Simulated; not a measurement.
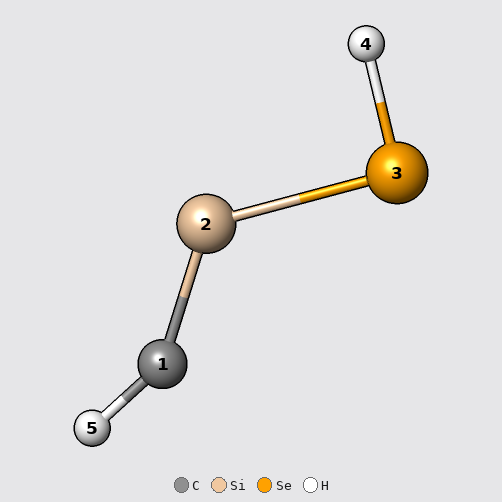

Atoms carry their numbers in the input. The geometry was computed by an optimisation with PBE-D4/def2-SVP. No frequency run is at hand to confirm it as a minimum.

**How are the neighbours of atom 3 arranged?**

Se3 has 2 neighbours (Si2 at 2.28, H4 at 1.49 Å); the arrangement is bent.

**What is the geometry at Si2?**

Si2 has 2 neighbours (C1 at 1.67, Se3 at 2.28 Å); the arrangement is bent.

**How are the neighbours of atom 1 arranged?**

C1 has 2 neighbours (Si2 at 1.67, H5 at 1.10 Å); the arrangement is bent.

The run behind this (5 atoms in its input) took 18 s (wall time) on 2 threads of Arm Neoverse V1. The host was shared with other jobs. The program was a development build.
